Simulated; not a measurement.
# The band structure of WGe₂As₄ monolayer

WGe₂As₄ monolayer, with a = 3.636 Å in the plane. The bands below were calculated with the PBE functional (a plane-wave cutoff of 420 eV and 12 × 12 × 1 k-points). Zero is the top of the valence band.

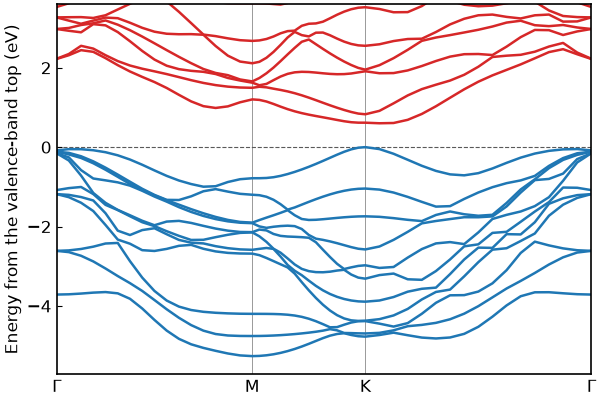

**Where on the path does the valence band peak?** At K.

**Where is the bottom of the conduction band?** Between K and Γ (about 6 % of the way from K).

**Is the gap on this path direct, and how large is it?** Indirect, 0.60 eV; the smallest vertical gap is 0.62 eV.

Spin–orbit coupling is left out.

Run time: 16 s on 4 threads of Intel Xeon Platinum 8488C (Sapphire Rapids), shared host (SCF, bands and DOS, PBE-D3(BJ), Ge2As4W, 7 atoms, k-mesh 12×12×1, cutoff 420 eV).
